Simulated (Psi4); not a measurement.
Run report: C2H2F2, excited-state calculation

The run: excited-state calculation of C2H2F2, SMILES C=C(F)F. Method and program: TDDFT (wB97X)/cc-pVTZ, RKS (Psi4 1.11).

The geometry comes from this level: PBE0-D4/def2-TZVP.

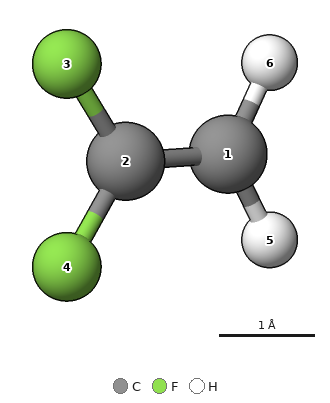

Figure 1. The structure (ball-and-stick view, seen at a tilt; atoms are numbered from 1 in the order of the input). Bond lengths as drawn: C–C 1.31 Å, C–F 1.31 Å and C–H 1.08 Å.

## Input (run.py)
```python
import psi4

psi4.set_memory('1600 MB')
psi4.set_num_threads(1)
psi4.set_output_file('psi4.out', False)

m = psi4.geometry("""
0 1
C     -0.21901926     0.89006100    -1.02876690
C      0.19842124    -0.74568593     0.79387394
F     -0.85963641    -0.68710442     3.03792372
F      1.73703625    -2.68737952     0.64817606
H      0.74493004     0.68143524    -2.81266836
H     -1.52236337     2.42792012    -0.72603278
units au
symmetry c1
""")

psi4.set_options({
    'basis': 'cc-pVTZ',
    'reference': 'rks',
    'puream': True,
    'scf_type': 'df',
    'dft_radial_points': 99,
    'dft_spherical_points': 590,
    'df_basis_scf': 'cc-pvdz-jkfit',
    'save_jk': True,
})

from psi4.driver.procrouting.response.scf_response import tdscf_excitations
e_tot, wfn = psi4.energy("wb97x", return_wfn=True)
states = tdscf_excitations(wfn, states=4, tda=False)
for k, s in enumerate(states, 1):
    print(f"root {k}: {s['EXCITATION ENERGY'] * 27.211386:.4f} eV  f = {s['OSCILLATOR STRENGTH (LEN)']:.4f}  {s['SYMMETRY']}")
print('E =', round(e_tot, 9))
```

Launch command:
```bash
python run.py
```

## The program's output
```
Psi4 1.11 release

   => Loading Basis Set <=

    Name: CC-PVTZ
    Role: ORBITAL
    Keyword: BASIS

         ---------------------------------------------------------
                                   SCF
                              RKS Reference
                        1 Threads,   1525 MiB Core
         ---------------------------------------------------------

  ==> Geometry <==

    Molecular point group: c1
    Full point group: C1

    Geometry (in Bohr), charge = 0, multiplicity = 1:

       Center              X                  Y                   Z               Mass
    ------------   -----------------  -----------------  -----------------  -----------------
         C           -0.463323318403     1.815562421028    -2.023024989712    12.000000000000
         C           -0.045882818403     0.179815491028    -0.200384149712    12.000000000000
         F           -1.103940468403     0.238397001028     2.043665630288    18.998403162730
         F            1.492732191597    -1.761878098972    -0.346082029712    18.998403162730
         H            0.500625981597     1.606936661028    -3.806926449712     1.007825032230
         H           -1.766667428403     3.353421541028    -1.720290869712     1.007825032230

  Running in c1 symmetry.

  Rotational constants: A =      0.37017  B =      0.35082  C =      0.18012 [cm^-1]
  Rotational constants: A =  11097.35414  B =  10517.30966  C =   5399.77448 [MHz]
  Nuclear repulsion =  118.253191779495239

  Charge       = 0
  Multiplicity = 1
  Electrons    = 32
  Nalpha       = 16
  Nbeta        = 16

  ==> Algorithm <==

  SCF Algorithm Type is DF.
  DIIS enabled.
  MOM disabled.
  Fractional occupation disabled.
  Guess Type is SAD.
  Energy threshold   = 1.00e-06
  Density threshold  = 1.00e-06
  Integral threshold = 1.00e-12

  ==> Primary Basis <==

  Basis Set: CC-PVTZ
    Blend: CC-PVTZ
    Number of shells: 52
    Number of basis functions: 148
    Number of Cartesian functions: 170
    Spherical Harmonics?: true
    Max angular momentum: 3

  ==> DFT Potential <==

   => LibXC <=

    Version 7.1.2

   => Composite Functional: WB97X <=

    wB97X Hyb-GGA Exchange-Correlation Functional

    Deriv               =              1
    GGA                 =           TRUE
    Meta                =          FALSE

    Exchange Hybrid     =           TRUE
    MP2 Hybrid          =          FALSE

   => Exchange-Correlation Functionals <=

    1.0000   wB97X range-separated functional

   => Exact (HF) Exchange <=

    0.8423            HF,LR [omega = 0.3000]
    0.1577               HF

   => LibXC Density Thresholds  <==

    XC_HYB_GGA_XC_WB97X:  1.00E-14

   => Molecular Quadrature <=

    Radial Scheme          =       TREUTLER
    Pruning Scheme         =           NONE
    Nuclear Scheme         =       TREUTLER

    Blocking Scheme        =         OCTREE
    BS radius alpha        =              1
    Pruning alpha          =              1
    Radial Points          =             99
    Spherical Points       =            590
    Total Points           =         335283
    Total Blocks           =           2454
    Max Points             =            256
    Max Functions          =            148
    Weights Tolerance      =       1.00E-15

   => Loading Basis Set <=

    Name: CC-PVDZ-JKFIT
    Role: JKFIT
    Keyword: DF_BASIS_SCF

  ==> Integral Setup <==

  DFHelper Memory: AOs need 0.163 GiB; user supplied 0.163 GiB.
  SCF_SUBTYPE=INCORE selected. In-core MEM_DF algorithm will be used.
  Using in-core AOs.

  ==> MemDFJK: Density-Fitted J/K Matrices <==

    J tasked:                   Yes
    K tasked:                   Yes
    wK tasked:                  Yes
    Omega:                3.000E-01
    Memory [MiB]:               166
    Algorithm:                 Core
    Schwarz Cutoff:           1E-12
    Mask sparsity (%):       0.7670
    Fitting Condition:        1E-10

   => Auxiliary Basis Set <=

  Basis Set: CC-PVDZ-JKFIT
    Blend: CC-PVDZ-JKFIT
    Number of shells: 114
    Number of basis functions: 326
    Number of Cartesian functions: 374
    Spherical Harmonics?: true
    Max angular momentum: 3

  Cached 50.0% of DFT collocation blocks in 0.563 [GiB].

  Minimum eigenvalue in the overlap matrix is 5.9309581554E-04.
  Reciprocal condition number of the overlap matrix is 9.8224043690E-05.
    Using symmetric orthogonalization.

  ==> Pre-Iterations <==

  SCF Guess: Superposition of Atomic Densities via on-the-fly atomic UHF (no occupation information).

   -------------------------
    Irrep   Nso     Nmo
   -------------------------
     A        148     148
   -------------------------
    Total     148     148
   -------------------------

  ==> Iterations <==

                           Total Energy        Delta E     RMS |[F,P]|

   @DF-RKS iter SAD:  -276.57380508366111   -2.76574e+02   0.00000e+00
   @DF-RKS iter   1:  -276.96251500279601   -3.88710e-01   3.98035e-03 ADIIS/DIIS
   @DF-RKS iter   2:  -277.01311881896436   -5.06038e-02   3.28240e-03 ADIIS/DIIS
   @DF-RKS iter   3:  -277.10618857777501   -9.30698e-02   3.56931e-04 ADIIS/DIIS
   @DF-RKS iter   4:  -277.10755246256764   -1.36388e-03   1.14435e-04 ADIIS/DIIS
   @DF-RKS iter   5:  -277.10771130554565   -1.58843e-04   2.68926e-05 DIIS
   @DF-RKS iter   6:  -277.10772095658649   -9.65104e-06   1.38046e-05 DIIS
   @DF-RKS iter   7:  -277.10772282120672   -1.86462e-06   4.92307e-06 DIIS
   @DF-RKS iter   8:  -277.10772317372437   -3.52518e-07   7.27107e-07 DIIS
  Energy and wave function converged.

  ==> Post-Iterations <==

   Electrons on quadrature grid:
      Ntotal   =   32.0000002252 ; deviation = 2.252e-07

    Orbital Energies [Eh]
    ---------------------

    Doubly Occupied:

       1A    -24.786542     2A    -24.786534     3A    -10.436076
       4A    -10.265026     5A     -1.427376     6A     -1.363048
       7A     -0.919080     8A     -0.768853     9A     -0.703963
      10A     -0.651010    11A     -0.644978    12A     -0.567206
      13A     -0.561693    14A     -0.548694    15A     -0.525462
      16A     -0.371990

    Virtual:

      17A      0.108953    18A      0.149080    19A      0.176357
      20A      0.233907    21A      0.265645    22A      0.280287
      23A      0.372574    24A      0.405392    25A      0.426733
      26A      0.449998    27A      0.457484    28A      0.553281
      29A      0.560646    30A      0.589907    31A      0.615712
      32A      0.616325    33A      0.665635    34A      0.748735
      35A      0.812489    36A      0.858637    37A      0.874033
      38A      0.895703    39A      0.936106    40A      0.970848
      41A      0.974859    42A      0.982547    43A      0.990211
      44A      1.092883    45A      1.175952    46A      1.208917
      47A      1.236932    48A      1.317892    49A      1.353894
      50A      1.359910    51A      1.381355    52A      1.529413
      53A      1.679132    54A      1.705680    55A      1.748882
      56A      1.851631    57A      1.930369    58A      2.024348
      59A      2.066259    60A      2.102323    61A      2.144201
      62A      2.183603    63A      2.327063    64A      2.328342
      65A      2.404366    66A      2.406005    67A      2.456712
      68A      2.496015    69A      2.574586    70A      2.609655
      71A      2.677606    72A      2.694765    73A      2.770301
      74A      2.802171    75A      2.837675    76A      2.865514
      77A      2.910696    78A      2.918314    79A      2.992652
      80A      3.075220    81A      3.098287    82A      3.110289
      83A      3.234467    84A      3.252359    85A      3.361776
      86A      3.372047    87A      3.400089    88A      3.410540
      89A      3.444345    90A      3.450724    91A      3.459830
      92A      3.529156    93A      3.621708    94A      3.746871
      95A      3.764700    96A      3.858190    97A      3.917167
      98A      3.998798    99A      4.055446   100A      4.131704
     101A      4.196649   102A      4.220948   103A      4.259421
     104A      4.430474   105A      4.539057   106A      4.719476
     107A      4.810740   108A      4.837309   109A      4.952272
     110A      4.980208   111A      4.994082   112A      5.046525
     113A      5.074121   114A      5.124319   115A      5.133303
     116A      5.430151   117A      5.785620   118A      6.003754
     119A      6.178028   120A      6.207945   121A      6.935110
     122A      6.942651   123A      6.947610   124A      6.947854
     125A      6.952740   126A      7.066873   127A      7.090144
     128A      7.179703   129A      7.286374   130A      7.309263
     131A      7.369714   132A      7.465498   133A      7.558238
     134A      8.116238   135A      8.355403   136A      8.427799
     137A      8.443318   138A      8.464094   139A      8.733467
     140A      8.864693   141A      8.873673   142A      8.988538
     143A      9.115999   144A      9.171535   145A     10.174476
     146A     11.536422   147A     11.791435   148A     13.889084

    Final Occupation by Irrep:
              A
    DOCC [    16 ]
    NA   [    16 ]
    NB   [    16 ]

  @DF-RKS Final Energy:  -277.10772317372437

   => Energetics <=

    Nuclear Repulsion Energy =            118.2531917794952392
    One-Electron Energy =                -616.5022340799821450
    Two-Electron Energy =                 244.3781908516904195
    DFT Exchange-Correlation Energy =     -23.2368717249278838
    Empirical Dispersion Energy =           0.0000000000000000
    VV10 Nonlocal Energy =                  0.0000000000000000
    Total Energy =                       -277.1077231737243665

Computation Completed

Properties will be evaluated at   0.000000,   0.000000,   0.000000 [a0]

Properties computed using the SCF density matrix

 Multipole Moments:

 ------------------------------------------------------------------------------------
     Multipole            Electronic (a.u.)      Nuclear  (a.u.)        Total (a.u.)
 ------------------------------------------------------------------------------------

 L = 1.  Multiply by 2.5417464519 to convert [e a0] to [Debye]
 Dipole X            :          0.7487887           -0.8221528           -0.0733640
 Dipole Y            :         -2.9339136            3.2212958            0.2873822
 Dipole Z            :          3.2691703           -3.5894198           -0.3202494
 Magnitude           :                                                    0.4364980

 ------------------------------------------------------------------------------------

	total time  =         16 seconds =       0.27 minutes

******************************************************************************************
**********                               WARNING                                **********
**********       The names of excited state variables changed between 1.5       **********
**********     and 1.6. For a quick solution, remove the symmetry specifier     **********
**********   from the variable name. For full details, see 'Notes on Psivars'   **********
**********                        in the documentation.                         **********
******************************************************************************************

         ---------------------------------------------------------
                         TDSCF excitation energies
         ---------------------------------------------------------

  ==> Options <==

     Residual threshold  : 1.0000e-04
     Initial guess       : denominators
     Reference           : RHF
     Solver type         : RPA (Hamiltonian)

  ==> Requested Excitations <==

      4 singlet states with A symmetry

  ==> Seeking the lowest 4 singlet states with A symmetry

                        Generalized Hamiltonian Solver

  ==> Options <==

    Max number of iterations        = 60
    Eigenvector tolerance           = 1.0000e-04
    Max number of expansion vectors = 800

  => Iterations <=
                              Max[D[value]]     Max[|R|]   # vectors
  HamiltonianSolver iter   1:   3.85494e-01  4.62318e-01     16
  HamiltonianSolver iter   2:   2.85731e-02  1.11378e-01     24
  HamiltonianSolver iter   3:   1.63017e-03  3.37779e-02     32
  HamiltonianSolver iter   4:   1.43418e-04  9.55186e-03     40
  HamiltonianSolver iter   5:   1.20127e-05  2.61200e-03     48
  HamiltonianSolver iter   6:   7.64768e-07  6.37694e-04     56
  HamiltonianSolver iter   7:   3.54959e-08  1.35975e-04     60
  HamiltonianSolver iter   8:   7.04046e-10  7.55614e-05     62      Converged

******************************************************************************************
**********                               WARNING                                **********
**********  Length-gauge rotatory strengths are **NOT** gauge-origin invariant  **********
******************************************************************************************

                                    Excitation Energy         Total Energy        Oscillator Strength             Rotatory Strength
     #   Sym: GS->ES (Trans)        au              eV              au          au (length)    au (velocity)    au (length)    au (velocity)
    ---- -------------------- --------------- --------------- --------------- --------------- --------------- --------------- ---------------
     1        A->A (1 A)       0.30036         8.17334        -276.80736       0.3816          0.3629         -0.0000         -0.0000
     2        A->A (1 A)       0.31650         8.61236        -276.79122       0.0318          0.0214         -0.0000         -0.0000
     3        A->A (1 A)       0.32311         8.79223        -276.78461       0.0000          0.0000          0.0000          0.0000
     4        A->A (1 A)       0.37649         10.24487       -276.73123       0.0064          0.0023         -0.0000         -0.0000

Contributing excitations and de-excitations
Only contributions with abs(coeff) > 1.00e-01 will be printed:

Excited State    1 (1 A):   0.30036 au   151.69 nm f = 0.3816
  Sums of squares: Xssq =  1.020616e+00; Yssq =  2.061634e-02; Xssq - Yssq =  1.000000e+00
     15a  ->  21a    -0.105680 ( 1.117%)
     16a  ->  17a     0.990280 (98.065%)
     16a  <-  17a    -0.110181 ( 1.214%)

Excited State    2 (1 A):   0.31650 au   143.96 nm f = 0.0318
  Sums of squares: Xssq =  1.000437e+00; Yssq =  4.373719e-04; Xssq - Yssq =  1.000000e+00
     16a  ->  18a     0.986405 (97.299%)
     16a  ->  20a     0.124606 ( 1.553%)

Excited State    3 (1 A):   0.32311 au   141.02 nm f = 0.0000
  Sums of squares: Xssq =  1.000518e+00; Yssq =  5.182647e-04; Xssq - Yssq =  1.000000e+00
     16a  ->  19a     0.940472 (88.449%)
     16a  ->  21a    -0.310145 ( 9.619%)
     16a  ->  26a     0.118317 ( 1.400%)

Excited State    4 (1 A):   0.37649 au   121.02 nm f = 0.0064
  Sums of squares: Xssq =  1.000835e+00; Yssq =  8.354724e-04; Xssq - Yssq =  1.000000e+00
     14a  ->  17a    -0.141428 ( 2.000%)
     16a  ->  18a    -0.113324 ( 1.284%)
     16a  ->  20a     0.947246 (89.727%)
     16a  ->  22a    -0.214105 ( 4.584%)

******************************************************************************************
**********                               WARNING                                **********
**********       The names of excited state variables changed between 1.5       **********
**********     and 1.6. For a quick solution, remove the symmetry specifier     **********
**********   from the variable name. For full details, see 'Notes on Psivars'   **********
**********                        in the documentation.                         **********
******************************************************************************************
```

## Standard output
```
root 1: 8.1733 eV  f = 0.3816  A
root 2: 8.6124 eV  f = 0.0318  A
root 3: 8.7922 eV  f = 0.0000  A
root 4: 10.2449 eV  f = 0.0064  A
E = -277.107723174
```

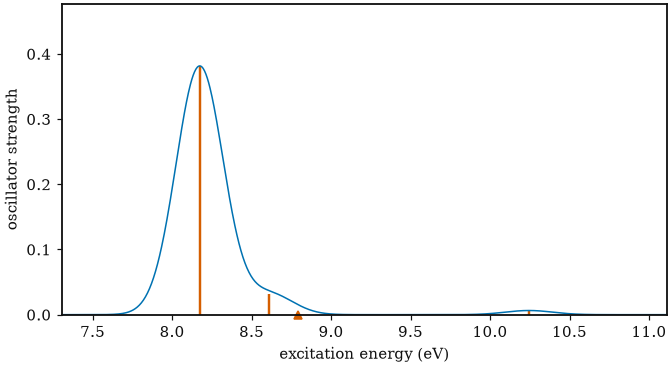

Figure 2. Computed excitations as sticks (degenerate states added up, dark ones marked on the axis), with a Gaussian envelope of 0.35 eV full width at half maximum, scaled to the tallest. Of the 4 states the lowest lies at 8.17 eV (f = 0.382); the strongest line is at 8.17 eV, or 152 nm (f = 0.382).

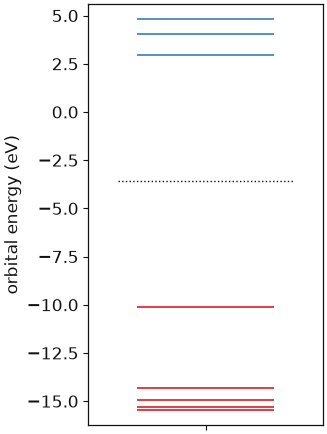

Figure 3. Orbital energies near the frontier; the dotted line parts filled from empty levels, and levels within 0.02 eV of each other stand side by side. Highest filled −10.12 eV, lowest empty 2.96 eV, 13.08 eV apart.

## Key numbers

- outcome: converged
- total energy: −277.107723 hartree
- basis functions: 148
- HOMO: −10.12 eV
- LUMO: 2.96 eV
- dipole moment: 1.11 D
- lowest excitation: 8.17 eV
- hardware: 1 thread of Intel Xeon @ 2.90GHz (Ice Lake), 16 GiB of memory available, shared host
- wall time: 87 s
- peak memory: 0.99 GiB
